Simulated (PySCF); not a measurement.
C5H5O, charge +1, SMILES `c1cc[o+]cc1`.

Level of theory: 6-31+G* basis (PySCF), at a geometry from GFN2-xTB. No frequency check shows the geometry to be a minimum.

Cartesian coordinates (Å):

```
C1      -0.0004    1.3994    0.0000
C2      -1.2014    0.6901    0.0000
C3      -1.1404   -0.6885    0.0000
O4       0.0004   -1.3281    0.0000
C5       1.1408   -0.6879    0.0000
C6       1.2011    0.6907    0.0000
H7      -0.0007    2.4800    0.0000
H8      -2.1551    1.1945    0.0000
H9      -2.0110   -1.3346    0.0000
H10      2.0117   -1.3335    0.0000
H11      2.1545    1.1956    0.0000
```

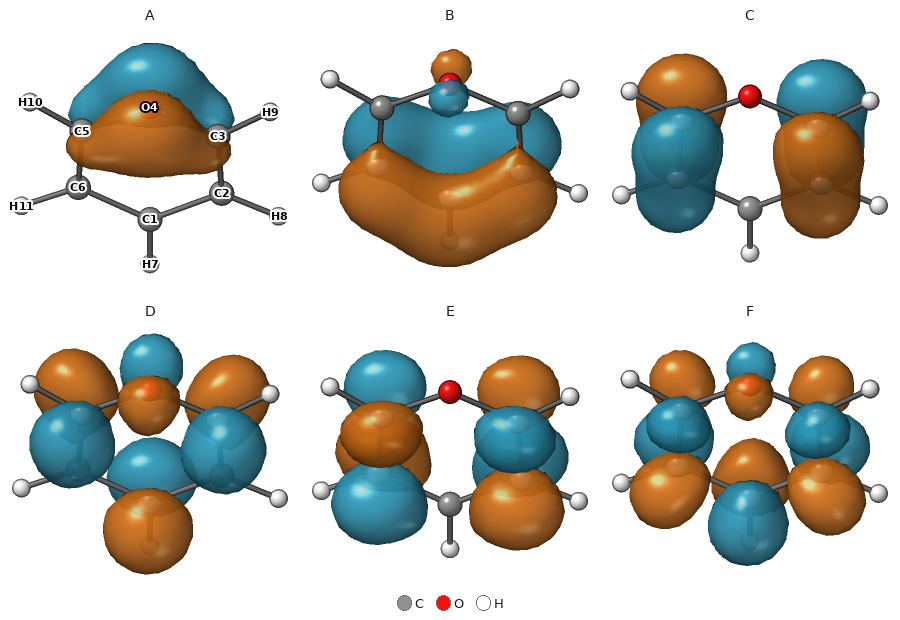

Natural orbitals of the π active space, CASSCF(6,6), triplet state at the geometry of the singlet, in order of falling occupation.

Question: What are the natural occupation numbers?

Answer: A 1.99, B 1.93, C 1.01, D 0.99, E 0.05, F 0.03.

Question: Where does the lowest triplet lie relative to the singlet, at this geometry and within this active space?

Answer: 4.03 eV above it by strongly contracted NEVPT2 (+4.01 eV by CASSCF); a small basis tends to put such gaps a few tenths of an eV too high. This is a vertical energy for π states alone; a state that uses lone pairs or σ orbitals may lie lower.

The PySCF run behind this (11 atoms in its input) needed 41 s of wall time on one thread of Intel Xeon Platinum 8375C (Ice Lake). The host was shared with other jobs.
